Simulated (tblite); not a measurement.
**CH11BSSi2: molecular dynamics (part 2 of 2)**

Continued. System: CH11BSSi2. Method: GFN2-xTB Langevin dynamics, gas phase (tblite 0.8.0). 

Geometry of the input (Å):
```
Si 1.7747  0.1545  0.2329
B  0.2418  -0.9371  -0.3218
Si -1.6174  -0.3132  -0.3831
H  2.7994  -0.5851  0.9910
H  2.4847  0.7249  -0.9229
H  1.4430  1.3038  1.0929
H  0.4589  -2.0428  -0.6605
H  -1.8883  0.9698  0.2819
H  -2.1105  -0.1409  -1.7603
H  -2.5701  -1.2612  0.2274
C  -1.1726  -2.6483  -3.8334
S  0.0111  -1.2701  -3.9771
H  -2.0201  -2.4698  -4.4878
H  -1.5017  -2.6639  -2.7992
H  -0.6788  -3.5819  -4.0865
H  0.1958  -1.3835  -5.2920
```

## Trajectory as extended XYZ, continued
```
16
Properties=species:S:1:pos:R:3:forces:R:3 step=2100 time_fs=1050.0 energy=-424.83813 temperature=304.6
Si    2.5465   -0.0724    2.5188    0.6100   0.2770   0.2670
B     1.9700    0.7665    0.8418    1.2280  -1.3100   0.3640
Si    0.4086    1.7916    0.7387    0.1540   1.9890  -1.8650
H     1.8787   -1.2668    3.0088   -0.3630  -0.2200  -0.0410
H     3.9240   -0.5733    2.3421    0.0750   0.0980   0.2080
H     2.5260    0.8176    3.7321    0.0660  -0.2120  -0.4530
H     2.5614    0.4819   -0.1419   -0.0420   0.1890   0.1770
H    -0.6888    1.5736    1.5819   -1.1730  -0.1920   0.9450
H     0.7593    3.2989    0.7801   -0.3460  -0.8770   0.0100
H    -0.0888    1.5623   -0.6652   -0.2090   0.2730   0.3760
C    -1.4149   -0.5357   -2.6804    0.1930   0.4660  -0.3340
S     0.3580   -0.7135   -3.0210    0.2580   0.7370  -0.1940
H    -1.5325    0.2489   -1.9433   -0.1470  -0.0410   0.1700
H    -1.7394   -1.4861   -2.3173   -0.3260  -0.4080   0.2080
H    -1.9203   -0.2629   -3.6043   -0.0770  -0.1130   0.0590
H     0.5196    0.6092   -3.3137    0.0980  -0.6550   0.1030
16
Properties=species:S:1:pos:R:3:forces:R:3 step=2250 time_fs=1125.0 energy=-424.67347 temperature=319.6
Si    2.6384   -0.3715    2.5353    1.4570  -0.4160   0.2980
B     1.7750    0.4382    1.0869    0.1920   0.1840  -0.9470
Si    0.5733    1.8938    1.0908   -0.5500   2.0260  -0.3900
H     2.0503   -1.6675    2.6344   -0.3020  -1.0900   0.1350
H     4.0900   -0.6064    2.1892   -0.4740   0.1450   0.4460
H     2.3853    0.1595    3.8417    0.2120   0.3860   0.7510
H     1.9435   -0.1218    0.0882    0.0040  -0.1840  -0.5200
H    -0.6214    1.5594    1.8286   -0.4720  -0.0950   0.5060
H     0.9567    3.3457    1.5548   -0.2080  -1.2490  -0.4050
H    -0.0414    2.0450   -0.2624    0.1400   0.2840   0.1060
C    -1.1033   -0.4974   -2.3069    0.5330  -1.0510   0.4350
S     0.5310   -1.0412   -2.8770    0.2370  -1.1240   0.3960
H    -1.0212    0.2204   -1.5167    0.0550   0.2360   0.4440
H    -1.5529   -1.4445   -1.9668   -0.0270   0.5980  -0.0680
H    -1.5988   -0.0990   -3.1416   -0.8650   0.4290  -0.9090
H     1.0163    0.0367   -3.4066    0.0680   0.9200  -0.2770
16
Properties=species:S:1:pos:R:3:forces:R:3 step=2400 time_fs=1200.0 energy=-424.63348 temperature=348.5
Si    2.7820   -0.5488    2.3969    0.8860   0.0720  -0.8880
B     1.4864    0.0303    1.1233   -0.7000   0.9080   1.2050
Si    0.6225    1.7676    1.2795   -0.4330   0.8570   1.2970
H     3.1624   -1.8967    2.0851    0.1580  -0.9350   0.1930
H     3.9889    0.1118    1.8764    0.3120   0.2820   0.2200
H     2.6800   -0.3974    3.8013   -0.1100   0.1550   0.9660
H     1.1197   -0.7923    0.4528   -0.4840  -0.7570  -1.2030
H    -0.7926    1.8435    1.9052    0.8960  -0.2910  -0.4190
H     1.3169    2.8921    2.0924   -0.3340  -0.8390  -0.5620
H     0.4526    2.3134   -0.0315   -0.1730   0.5240  -0.8180
C    -0.8684   -0.9631   -2.2510    0.4930  -0.3010   0.0530
S     0.8243   -1.4780   -2.8955   -0.7810   1.3390   0.5370
H    -0.8303   -0.6298   -1.2079    0.2510  -0.1880  -0.3270
H    -1.5016   -1.8362   -2.3383    0.0610  -0.1940   0.0670
H    -1.2968   -0.1849   -2.8614    0.1810   0.2130  -0.2570
H     1.3316   -0.1982   -2.8352   -0.2240  -0.8450  -0.0660
16
Properties=species:S:1:pos:R:3:forces:R:3 step=2550 time_fs=1275.0 energy=-424.73157 temperature=363.4
Si    2.8999   -0.9770    2.2107   -0.8910   0.1820   0.6480
B     1.2042   -0.2752    1.4088    1.2790  -0.3370   0.1180
Si    0.3755    1.4694    1.3321   -0.2850   0.2410  -0.7220
H     3.7345   -1.6542    1.2512    0.3330  -0.2290  -0.3690
H     3.8115   -0.3326    3.1588    0.0530   0.4150  -0.2030
H     2.3716   -1.9828    3.1531   -0.0470  -0.2880  -0.0630
H     0.8235   -1.1045    0.6732   -0.3720   0.0030  -0.0470
H    -1.1082    1.3049    1.2911    0.2660   0.2610  -0.0360
H     0.6572    2.5794    2.2527    0.0110  -0.1280  -0.0080
H     0.8456    1.9624   -0.0506   -0.3350  -0.1380   0.6750
C    -0.6817   -1.0721   -2.3119   -0.3230  -0.7250   1.4370
S     0.8803   -1.6732   -2.8980    0.0320  -1.2540  -1.9080
H    -0.7431   -1.3452   -1.2414   -0.0940   0.6800  -0.3800
H    -1.4478   -1.6463   -2.7917   -0.3050  -0.3860  -0.5060
H    -0.8326   -0.0496   -2.5515    0.0060   0.8850   0.1940
H     1.7234   -1.1720   -2.0846    0.6720   0.8190   1.1710
16
Properties=species:S:1:pos:R:3:forces:R:3 step=2700 time_fs=1350.0 energy=-424.74962 temperature=464.1
Si    2.7312   -1.2091    1.9486    0.6850  -0.3220  -0.6500
B     1.0005   -0.7078    1.3923   -1.3560  -0.0260  -0.3170
Si    0.5769    1.1955    1.4295   -0.4290  -0.0640  -0.8920
H     3.6315   -1.1020    0.7923    0.1430   0.0370  -0.0990
H     3.2422   -0.3448    2.9505    0.5290   0.7220   0.8250
H     2.9817   -2.5135    2.4639    0.1020  -0.9580   0.3330
H     0.1933   -1.4930    1.0032    0.2690   0.2510   0.0740
H    -0.8780    1.4145    1.4160   -0.0860   0.1440  -0.0370
H     1.0354    1.9772    2.5539    0.2640   0.2490   0.2680
H     1.0744    1.7944    0.1394   -0.1150  -0.0440   0.4700
C    -0.3016   -0.6546   -2.2888   -2.4640  -0.9540  -0.2160
S     1.0088   -1.6320   -3.1230   -0.0360   0.2460   1.4470
H    -0.8699   -1.3926   -1.6519    0.6040   0.6360  -0.4850
H    -1.0866   -0.3278   -3.0412    1.2350  -0.2520   0.5410
H    -0.0669    0.1870   -1.6524    0.7100   0.0240  -0.2400
H     1.3836   -2.2073   -1.9157   -0.0540   0.3110  -1.0210
16
Properties=species:S:1:pos:R:3:forces:R:3 step=2850 time_fs=1425.0 energy=-424.64405 temperature=306.9
Si    2.6474   -1.3783    1.5740    0.3250  -1.2740  -1.0280
B     0.8954   -0.5884    1.3872    0.0680   0.2150   0.1260
Si    0.8595    1.3650    1.3644   -0.7090  -0.3950   0.6320
H     3.7094   -1.0475    0.5533   -0.4880   0.0060   0.4350
H     3.1320   -1.1018    2.8843    0.4530   0.4890   0.8950
H     2.7094   -2.8680    1.6431   -0.0640   0.1780  -0.2260
H    -0.1616   -1.1100    1.4224    0.3210  -0.1890  -0.0480
H    -0.5606    1.5896    1.1843   -0.5890   0.5910  -0.0270
H     1.2717    2.1389    2.5335    0.0610  -0.0890   0.1310
H     1.4542    2.0155    0.2568    0.6070   0.4680  -0.9320
C    -0.1851   -0.5756   -2.2401   -1.0780  -0.0270  -0.1430
S     1.0069   -1.7923   -3.0356   -0.5020   0.6370   1.8690
H    -1.2456   -0.9701   -2.2318    1.2650   0.0640  -0.0330
H    -0.1967    0.2900   -2.8964    0.0810   0.0510  -0.0040
H     0.0526   -0.2305   -1.2117    0.2650  -0.5790  -0.7950
H     1.4740   -2.1215   -1.7919   -0.0160  -0.1460  -0.8530
16
Properties=species:S:1:pos:R:3:forces:R:3 step=3000 time_fs=1500.0 energy=-424.69281 temperature=314.6
Si    2.5560   -1.5679    1.4917    0.7450   0.3180  -0.1770
B     1.0939   -0.2314    1.5138    0.5750   0.0320  -0.0340
Si    0.9414    1.7124    1.3538    1.3570   0.0550   0.2370
H     3.8877   -1.1419    0.7963   -1.0920  -0.3440   0.4520
H     2.9908   -2.1877    2.7601    0.0110   0.3880   0.1390
H     2.0397   -2.8078    0.9145    0.0140  -0.1480  -0.4990
H     0.0077   -0.6327    1.5124   -0.4140  -0.5810   0.1510
H    -0.1554    1.9056    0.4566   -0.7330   0.4380  -0.4870
H     0.7225    2.3248    2.6606   -0.2540   0.0990   0.1540
H     2.0620    2.5367    0.8175   -0.2290  -0.2680   0.0180
C    -0.0929   -0.7436   -2.1618   -1.2950   1.8830   1.0220
S     0.8758   -2.0732   -2.7097    1.4860  -0.6170  -1.2360
H    -1.0873   -1.0207   -1.8003    0.2380  -0.1650  -0.1690
H    -0.2163   -0.0010   -2.9357   -0.1320  -0.0640  -0.6770
H     0.3980   -0.1644   -1.3809    0.2280  -0.2450   0.4820
H     0.2798   -3.0174   -2.0721   -0.5050  -0.7800   0.6260
16
Properties=species:S:1:pos:R:3:forces:R:3 step=3150 time_fs=1575.0 energy=-424.57269 temperature=210.2
Si    2.4977   -1.5828    1.3465    0.8360  -0.1660   1.1100
B     1.0329   -0.2903    1.4383   -1.4370  -0.7730   0.4210
Si    1.2691    1.6019    1.3444    1.2050   0.8320   1.0470
H     3.8515   -0.8905    1.0413   -0.9250  -0.6600   0.0480
H     2.7416   -2.1863    2.8151   -0.2380   0.4620  -1.2860
H     2.2369   -2.7582    0.4720    0.2460   0.2350   0.1320
H    -0.1647   -0.5538    1.6459    1.2160  -0.2240  -0.1650
H     1.0508    1.9748   -0.0291   -0.1320   0.4720  -0.5520
H     0.4743    2.3953    2.3027   -0.1920   0.0030  -0.2670
H     2.6551    2.0616    1.7850   -0.5700  -0.1930  -0.4220
C    -0.3284   -1.1912   -1.5863    2.2100   0.6790   0.2820
S     0.7017   -2.3851   -2.5579   -0.4150  -0.3560   1.3930
H    -1.3122   -1.4263   -1.6999   -2.6460  -0.8030  -0.4410
H    -0.1982   -0.1526   -1.8914    0.3780  -0.2450  -0.3530
H    -0.0756   -1.2432   -0.5342    0.2960  -0.1430   0.0930
H     0.5731   -3.3940   -1.5791    0.1670   0.8810  -1.0410
16
Properties=species:S:1:pos:R:3:forces:R:3 step=3300 time_fs=1650.0 energy=-424.68866 temperature=417.1
Si    2.4271   -1.6494    1.2551   -0.2390  -1.1820   0.6790
B     1.1402   -0.2748    1.7661    0.5650   1.2060   0.4300
Si    1.5413    1.7014    1.2561   -0.9360  -0.6130   0.6530
H     3.7858   -1.1514    1.1613    0.3770   0.1910  -0.0160
H     2.5560   -2.7735    2.3666   -0.1460   0.7880  -0.9760
H     2.1939   -2.3116   -0.0457    0.0070  -0.0390   0.2160
H     0.4188   -0.4642    2.6963    0.0310   0.0520  -0.5270
H     1.4912    1.9266   -0.1980    0.2510   0.0340   0.0760
H     0.4329    2.5925    1.7635    0.4300  -0.2280  -0.1690
H     2.7689    2.2316    1.9265   -0.3100  -0.2310  -0.3720
C    -0.7002   -1.6561   -1.4949   -0.9060  -0.3330  -0.6960
S     0.5023   -2.5884   -2.5850   -0.3570   1.7920   0.0280
H    -1.7189   -2.1744   -1.4785    1.3940   0.8210  -0.3480
H    -0.7578   -0.6048   -1.8454   -0.0840  -0.8950   0.0270
H    -0.3109   -1.6584   -0.4990    0.2770  -0.0380   0.5500
H     0.1204   -3.7358   -2.1832   -0.3550  -1.3270   0.4440
16
Properties=species:S:1:pos:R:3:forces:R:3 step=3450 time_fs=1725.0 energy=-424.59162 temperature=349.1
Si    2.4207   -1.8762    1.2004    0.6090   0.7220  -0.2630
B     1.5182   -0.2642    1.8212   -0.7120   0.5860  -0.0630
Si    1.7689    1.6182    1.1728    0.0660   0.0780   0.1550
H     3.7682   -2.0455    1.7478    0.2460   0.1510  -0.0760
H     1.8248   -3.0718    1.6481   -0.7680  -1.2430   0.5100
H     2.4500   -2.1016   -0.2437    0.1130   0.1740  -0.1840
H     0.5989   -0.4754    2.5659    0.4450   0.2230  -0.2060
H     2.0270    1.7892   -0.2722    0.2350  -0.2210   0.0610
H     0.5698    2.5366    1.2045    0.4400  -0.3290   0.3890
H     2.9642    2.2199    1.9031   -0.6860  -0.1550  -0.3480
C    -0.8705   -1.7322   -1.6905   -0.1930   0.2710   2.2120
S     0.2333   -2.7405   -2.5942   -0.1550  -1.3800  -1.4580
H    -1.6950   -2.2030   -1.1251   -0.1520  -0.0340  -1.2630
H    -1.0221   -0.8752   -2.2844   -1.1250   0.8070  -0.5040
H    -0.3011   -1.3835   -0.8505    0.8440   0.4710   0.6350
H    -0.6983   -2.9271   -3.5934    0.7950  -0.1210   0.4020
16
Properties=species:S:1:pos:R:3:forces:R:3 step=3600 time_fs=1800.0 energy=-424.68467 temperature=316.3
Si    2.5061   -1.7853    1.3475   -1.2860  -0.7510   0.6550
B     1.6933   -0.0795    1.9450    1.1260  -0.0730  -0.9120
Si    1.9977    1.5707    0.9568   -0.5430   0.9070  -0.7300
H     3.8562   -1.8971    1.8390    0.5810   0.0160   0.3070
H     1.7909   -3.0680    1.8479    0.4320   0.8370  -0.2420
H     2.6288   -2.0471   -0.0679   -0.0410   0.0750  -0.4840
H     1.1930    0.1197    2.9396   -0.6400  -0.2690   1.0810
H     1.8692    1.3352   -0.5176    0.4550   0.0440   0.2740
H     0.8597    2.5255    1.0357   -0.1360  -0.1510   0.2070
H     3.0321    2.5890    1.3186    0.0290  -0.6490  -0.1770
C    -1.1200   -1.7993   -1.6046    0.2450  -0.1150  -1.8110
S     0.2061   -2.8070   -2.5296   -0.7200   0.2050   1.2910
H    -2.1728   -2.0285   -1.8810    1.0230  -0.1100   0.0990
H    -0.8638   -0.7779   -1.8557   -0.2380   0.2060  -0.0370
H    -0.9161   -1.9544   -0.5842    0.0750  -0.3870   1.0390
H    -0.2207   -2.6371   -3.7490   -0.3610   0.2150  -0.5580
16
Properties=species:S:1:pos:R:3:forces:R:3 step=3750 time_fs=1875.0 energy=-424.78395 temperature=230.8
Si    2.6118   -1.6879    1.5673   -0.7890  -0.5680   0.5870
B     1.7968    0.0122    2.0840    0.3430  -0.0320  -1.0750
Si    1.9896    1.5982    0.9524   -0.3660   0.1560  -0.2350
H     3.8711   -1.7596    2.2845    0.3650  -0.1720   0.4170
H     1.7484   -2.9060    1.8898    0.4580   0.5840  -0.0110
H     3.0359   -1.9814    0.2382    0.1150  -0.0080  -0.9320
H     1.2425    0.0100    3.0734   -0.5500   0.1850   0.9650
H     1.9897    1.2931   -0.4869   -0.1690  -0.0950  -0.0650
H     1.0728    2.7639    1.0594    0.0310  -0.2840   0.0960
H     3.2950    2.2026    1.0868    0.5410   0.2200   0.2350
C    -1.2706   -1.9527   -1.5813    1.0220   1.1130   1.0860
S     0.0932   -2.5056   -2.6181    0.5770  -0.4640  -0.6460
H    -1.9282   -1.3154   -2.1120   -0.9420   0.0640  -0.7560
H    -0.8268   -1.2388   -0.8236    0.0050  -0.9560  -0.6250
H    -1.7084   -2.7665   -1.0551   -0.4940  -0.4760   0.1610
H    -0.4246   -3.4717   -3.4703   -0.1480   0.7330   0.7990
16
Properties=species:S:1:pos:R:3:forces:R:3 step=3900 time_fs=1950.0 energy=-424.80052 temperature=245.1
Si    2.6095   -1.6454    1.7396   -0.0830  -0.4720   0.3180
B     1.8609    0.1006    2.0695    0.0970   0.8650  -0.2120
Si    2.0044    1.6542    0.8613   -0.9600   0.2400   0.1000
H     3.8501   -1.8252    2.5148    0.1000   0.0390  -0.1390
H     1.7717   -2.7407    2.2194   -0.2630  -0.2050   0.3210
H     2.7676   -2.1258    0.3865    0.3240   0.0960  -0.5250
H     1.3820    0.3426    3.1056   -0.1450  -0.1540   0.2390
H     1.2078    1.5368   -0.3671   -0.0430  -0.2530  -0.1530
H     1.3839    2.9402    1.3379    0.4190  -0.3490   0.0730
H     3.3334    1.9261    0.3743    0.5360   0.1820  -0.0430
C    -1.3598   -2.1273   -1.8279    0.2740   0.3330   1.9030
S     0.2073   -2.4073   -2.6428    0.8490  -0.4460  -0.7320
H    -1.4920   -1.0312   -1.9141   -0.7280  -0.8440   0.1850
H    -1.2448   -2.4322   -0.7205    0.1510   0.6890  -1.5500
H    -2.1045   -2.8055   -2.1979   -0.4770   0.2920  -0.4790
H    -0.1642   -2.2406   -3.9485   -0.0480  -0.0120   0.6950
```

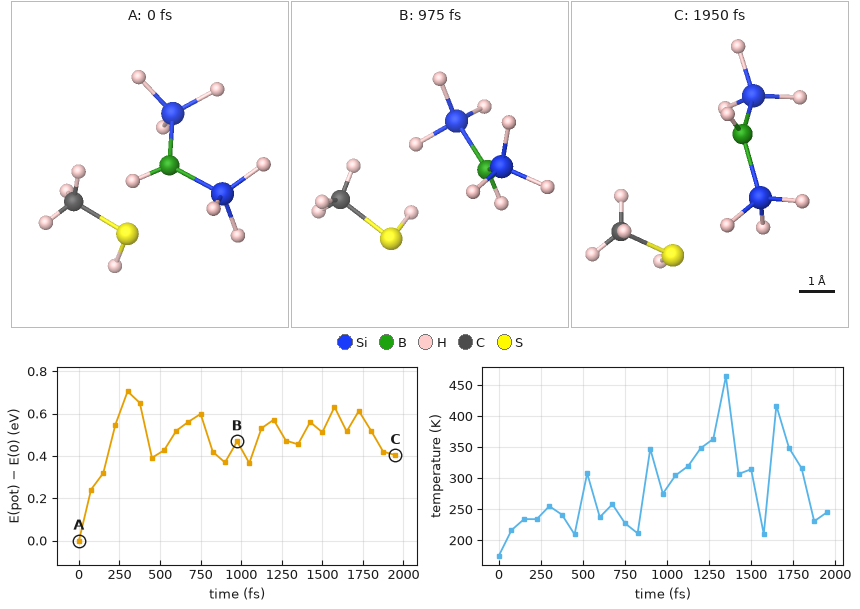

Figure 1. Frames of the molecular dynamics (ball-and-stick, seen at a tilt) above the curves, on which the letters mark them. The trajectory kept here has 27 frames over 1950 fs. The temperature starts at 176 K, ranges from 176 to 464 K and averages 319 K over the second half. The potential energy ends 0.404 eV above its first value. After an unweighted best fit of the last frame on the first, the root-mean-square displacement is 1.80 Å, and H9 has moved furthest (3.12 Å).

## Results in brief

```csv
quantity,value
outcome,finished
mean temperature over the second half,319 K
trajectory,"27 frames kept, 1950 fs"
wall time,25 s
peak memory,0.26 GiB
```

Hardware used: one thread of Arm Neoverse V2. The host was shared with other jobs.
